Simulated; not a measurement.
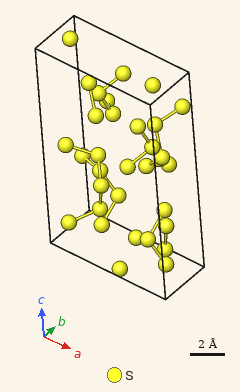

Starting structure of crystalline S (built on the alpha type). Style: ball-and-stick. Shown: the reduced cell, slightly off an axis. Lengths and directions refer to the drawn axes.

The calculation used DFT PBEsol, scalar-relativistic, plane waves, PAW.

Input
```yaml
crystal:
  lattice:
    - [0.0, 6.433, 12.243]
    - [5.2323, 0.0, 12.243]
    - [5.2323, 6.433, 0.0]
  atoms:
    - { symbol: S, position: [0.07677, 0.27043, 0.26787] }
    - { symbol: S, position: [0.38493, 0.26787, 0.27043] }
    - { symbol: S, position: [0.26787, 0.38493, 0.07677] }
    - { symbol: S, position: [0.27043, 0.07677, 0.38493] }
    - { symbol: S, position: [0.17323, 0.97957, 0.98213] }
    - { symbol: S, position: [0.86507, 0.98213, 0.97957] }
    - { symbol: S, position: [0.98213, 0.86507, 0.17323] }
    - { symbol: S, position: [0.97957, 0.17323, 0.86507] }
    - { symbol: S, position: [0.31319, 0.44493, 0.39061] }
    - { symbol: S, position: [0.85127, 0.39061, 0.44493] }
    - { symbol: S, position: [0.39061, 0.85127, 0.31319] }
    - { symbol: S, position: [0.44493, 0.31319, 0.85127] }
    - { symbol: S, position: [0.93681, 0.80507, 0.85939] }
    - { symbol: S, position: [0.39873, 0.85939, 0.80507] }
    - { symbol: S, position: [0.85939, 0.39873, 0.93681] }
    - { symbol: S, position: [0.80507, 0.93681, 0.39873] }
    - { symbol: S, position: [0.51542, 0.38694, 0.29502] }
    - { symbol: S, position: [0.80262, 0.29502, 0.38694] }
    - { symbol: S, position: [0.29502, 0.80262, 0.51542] }
    - { symbol: S, position: [0.38694, 0.51542, 0.80262] }
    - { symbol: S, position: [0.73458, 0.86306, 0.95498] }
    - { symbol: S, position: [0.44738, 0.95498, 0.86306] }
    - { symbol: S, position: [0.95498, 0.44738, 0.73458] }
    - { symbol: S, position: [0.86306, 0.73458, 0.44738] }
    - { symbol: S, position: [0.44803, 0.56091, 0.11719] }
    - { symbol: S, position: [0.87387, 0.11719, 0.56091] }
    - { symbol: S, position: [0.11719, 0.87387, 0.44803] }
    - { symbol: S, position: [0.56091, 0.44803, 0.87387] }
    - { symbol: S, position: [0.80197, 0.68909, 0.13281] }
    - { symbol: S, position: [0.37613, 0.13281, 0.68909] }
    - { symbol: S, position: [0.13281, 0.37613, 0.80197] }
    - { symbol: S, position: [0.68909, 0.80197, 0.37613] }
basis:
  ecutwfc: 600
  ecutrho_ratio: 5
kpoints:
  mp_grid: { grid: [4, 4, 4] }
hamiltonian:
  xc: pbesol
scf:
  occupations: { method: gaussian, width: 0.05 }
output:
  forces: true
  stress: true
  eigenvalues: true
relax:
  f_tol: 0.01
  max_steps: 60
  cell: { stress_tol: 0.04 }
```

Launched with:
```bash
dft run input.yaml --threads 16 --pin off --max-ram 28672MiB --backend cpu --events-out ev --progress --plain --runs-dir out
```

Q: What does the optimiser find from here?

A: The largest moves relative to the cell, 0.068 Å, are those of 8 atoms (S9, S10, S11, S12 and others). S15 goes along [−2 1 1]. The drawn cell changes as follows: a = b 8.292 → 8.389 Å (+1.2 %), c 13.314 → 13.242 Å (−0.5 %), α 104.4° → 104.7°, β 104.4° → 104.7°, γ 101.8° → 101.5°; the volume changes by +1.5 %. Near-neighbour distances that change, for instance: S1–S10 2.044 → 2.059 Å, S17–S25 2.047 → 2.057 Å. The space group stays Fddd (No. 70). The energy falls by 4.2 meV per atom in 4 accepted moves (6 points after the start). The largest force component goes from 0.25 to 0.0047 eV/Å. The pressure goes from 0.94 to 0.00 GPa. The line search rejected the trial step at point 1 of the run. The SCF was repeated once at an unchanged geometry on a basis and grid sized afresh for the cell, which shifted the energy by less than 0.05 meV per atom at most.

The structure at the end:

```
S
1.0
     0.00000    6.49602   12.13154
     5.30754    0.00000   12.13154
     5.30754    6.49602    0.00000
S
32
Direct
  0.07909 0.27220 0.26574
  0.38296 0.26574 0.27220
  0.26574 0.38296 0.07909
  0.27220 0.07909 0.38296
  0.17091 0.97780 0.98426
  0.86704 0.98426 0.97780
  0.98426 0.86704 0.17091
  0.97780 0.17091 0.86704
  0.31837 0.43715 0.39399
  0.85049 0.39399 0.43715
  0.39399 0.85049 0.31837
  0.43715 0.31837 0.85049
  0.93163 0.81285 0.85601
  0.39951 0.85601 0.81285
  0.85601 0.39951 0.93163
  0.81285 0.93163 0.39951
  0.51399 0.38990 0.29505
  0.80106 0.29505 0.38990
  0.29505 0.80106 0.51399
  0.38990 0.51399 0.80106
  0.73601 0.86010 0.95495
  0.44894 0.95495 0.86010
  0.95495 0.44894 0.73601
  0.86010 0.73601 0.44894
  0.44978 0.56206 0.11517
  0.87299 0.11517 0.56206
  0.11517 0.87299 0.44978
  0.56206 0.44978 0.87299
  0.80022 0.68794 0.13483
  0.37701 0.13483 0.68794
  0.13483 0.37701 0.80022
  0.68794 0.80022 0.37701
```

After the run, drawn alike:

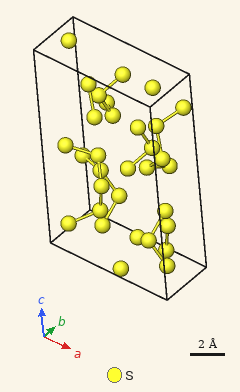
